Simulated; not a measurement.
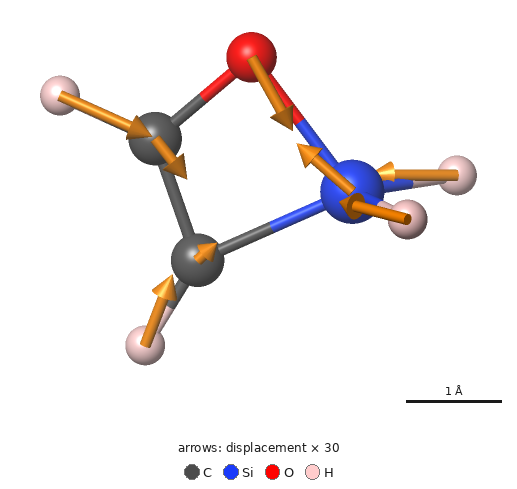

This is a relaxation of C2H4OSi. The starting structure is drawn; orange arrows show the displacements, magnified 30 times. The two geometries are superimposed by the best rigid fit.

A ball-and-stick model, seen at a tilt.



Method: RKS PBE0-D4/def2-TZVP. Set-up: force threshold 0.005 eV/Å; at most 200 steps.

Question: Describe the change and its energy.

Answer: The largest move after the best rigid fit is that of an H atom, 0.036 Å. Largest moves by element: H 0.036 Å, O 0.030 Å, Si 0.026 Å, C 0.018 Å. Some distances before and after: O–Si 1.769 → 1.714 Å, C–C 1.365 → 1.344 Å, C–Si 1.850 → 1.830 Å, C–H 1.107 → 1.087 Å. After 5 geometry steps the energy has fallen by 6.34 kJ/mol. The largest force component goes from 0.85 to 0.0043 eV/Å. Cost: 36 s on 2 threads of Arm Neoverse N1, with other jobs on the host.
